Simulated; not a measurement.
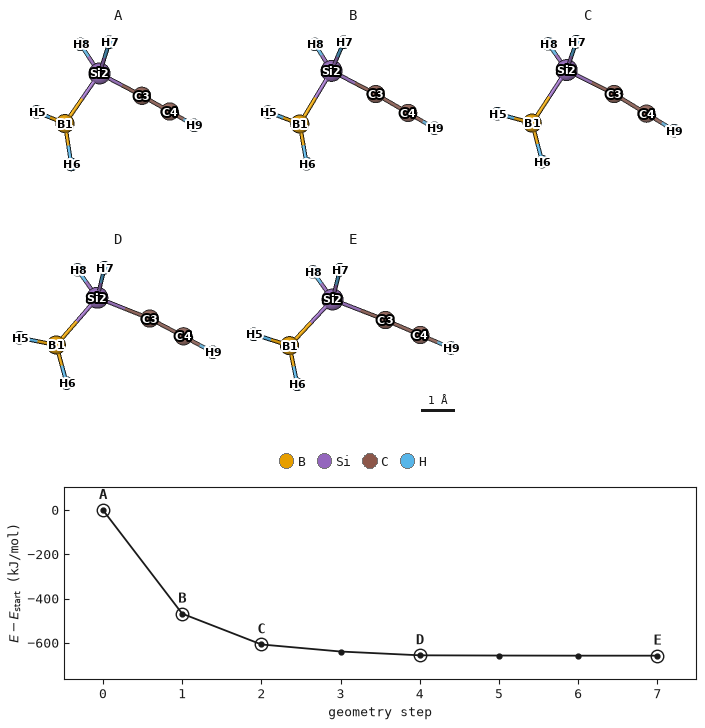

Frames of a relaxation of C$_{2}$H$_{5}$BSi, marked on the history of the run. Style: ball-and-stick. Shown at a tilt.



Level of theory: RKS PBE-D4/def2-SVP. Settings: force threshold 0.03 eV/Å; at most 250 steps.

**What happens along the run?**

After 7 geometry steps the energy has fallen by 657.7 kJ/mol. The largest force component goes from 23 to 0.0088 eV/Å. The largest move after the best rigid fit is that of H9, 0.72 Å. Largest moves by element: H 0.72 Å, C 0.51 Å, B 0.35 Å, Si 0.09 Å. Some distances before and after: Si2–C4 2.572 → 3.069 Å, Si2–C3 1.546 → 1.841 Å, B1–H5 0.996 → 1.217 Å, C3–C4 1.026 → 1.229 Å. Among the angles between lasting bonds that change: B1–Si2–C3 100.2° → 114.9°, Si2–B1–H5 105.6° → 118.4°, Si2–B1–H6 134.5° → 123.5°. The run took 11 s on 2 threads of Arm Neoverse V1 (shared host). From step 0 to 1: H9 moves most (0.19 Å), energy −468.0 kJ/mol. From step 1 to 2: H5 moves most (0.19 Å), energy −139.0 kJ/mol. From step 2 to 4: H9 moves most (0.29 Å), energy −49.0 kJ/mol. From step 4 to 7: H9 moves most (0.16 Å), energy −1.63 kJ/mol.
